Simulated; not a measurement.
# Bands of 1T-SnO₂ monolayer along high-symmetry lines in an electric field

1T-SnO₂ monolayer; a = 3.216 Å in the plane. Computed with PBE (a plane-wave cutoff of 420 eV and 18 × 18 × 1 k-points). The field stands at right angles to the layer. Each panel has its zero at its own valence-band top.

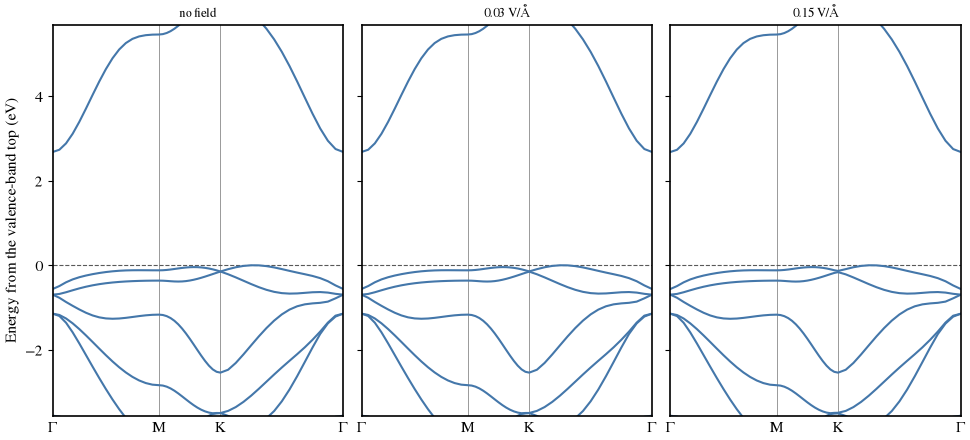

| field | gap on the path (eV) | smallest vertical gap (eV) | valence top | conduction bottom |
| --- | --- | --- | --- | --- |
| no field | 2.68 | 3.23 | between K and Γ (about 25 % of the way from K) | Γ |
| 0.03 V/Å | 2.68 | 3.23 | between K and Γ (about 25 % of the way from K) | Γ |
| 0.15 V/Å | 2.68 | 3.22 | between K and Γ (about 25 % of the way from K) | Γ |

The gap on this path changes by less than 0.01 eV. PBE as a rule gives too small a gap, so the measured one is probably larger. Spin–orbit coupling is left out.

Wall times of the underlying runs (PBE-D3(BJ), SnO2, 3 atoms, k-mesh 18×18×1, cutoff 420 eV), all on 2 threads of Arm Neoverse V2, shared host:

| run | runs | wall time |
| --- | --- | --- |
| SCF, bands and DOS | 1 | 21 s |
| SCF and bands | 2 | 11 to 12 s each |
